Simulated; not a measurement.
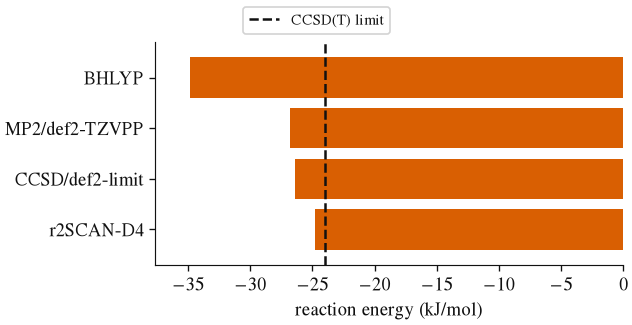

Electronic reaction energy of CH₅AlO₂S (C[O][Al]([OH])[SH]) + H₂O (O) → CH₅AlO₃ (C[O][Al]([OH])[OH]) + H₂S (S) (SMILES in brackets) at several levels (functionals in def2-TZVPP unless a basis is named), isolated molecules at PBE0-D4 triple-zeta geometries, minima by their frequencies, no zero-point or thermal terms. The line is frozen-core CCSD(T) at the basis limit (MP2 extrapolated from triple and quadruple zeta, plus CCSD(T) less MP2 in a smaller set). No dispersion term is added to BHLYP. The distance of MP2/def2-TZVPP to the limit includes basis error. The limit lies 4.5 kJ/mol from CCSD(T)/def2-TZVPP, so the line itself is uncertain by a part of that.

### What do zero-point energy and temperature add?

Zero-point change −4.5 kJ/mol; at 298.15 K and 1 bar the CCSD(T) limit plus thermal terms gives an enthalpy of reaction of −30.3 and a free energy of −28.8 kJ/mol (harmonic PBE0-D4 modes, ideal gas).

### Give the values.

```csv
level,kJ/mol,less CCSD(T) limit
BHLYP,−34.9,−10.9
MP2/def2-TZVPP,−26.8,−2.8
CCSD/def2-limit,−26.4,−2.4
r2SCAN-D4,−24.8,−0.8
CCSD(T) limit,−24.0,0.0
```

Note: one conformer of each flexible molecule.
